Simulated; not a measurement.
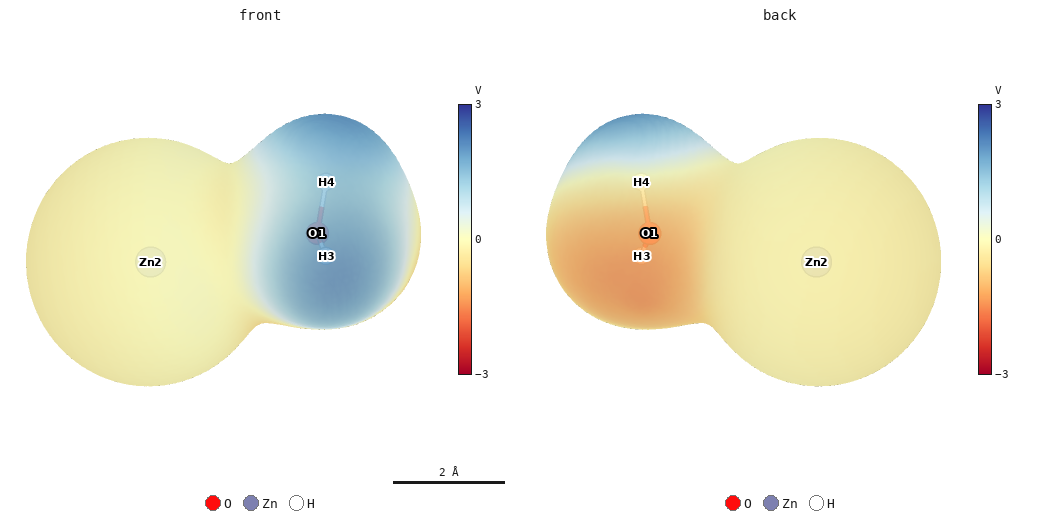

*H2OZn. The electrostatic potential painted on the density surface at 0.001 e/bohr³, seen from the front and from behind; red is negative and blue positive.*

At this geometry the atoms fall into two loosely joined parts.

Theory: RKS CAM-B3LYP/def2-TZVP.

Q: Which sites attract a positive test charge, and which a negative one?

A: A positive charge is drawn to the negative regions and a negative charge to the positive ones. The most negative region (about −1.3 V, or −30 kcal/mol for a unit charge) lies over O1, the most positive (about +2.0 V, or +46 kcal/mol for a unit charge) over H3 and H4. O1 is a likely acceptor of a hydrogen bond.

Run time: the CAM-B3LYP/def2-TZVP relaxation behind this (4 atoms in its input) took 24 s on 2 threads of Arm Neoverse N1, with a peak memory of 0.18 GiB. The host was shared, and the program was a development build.
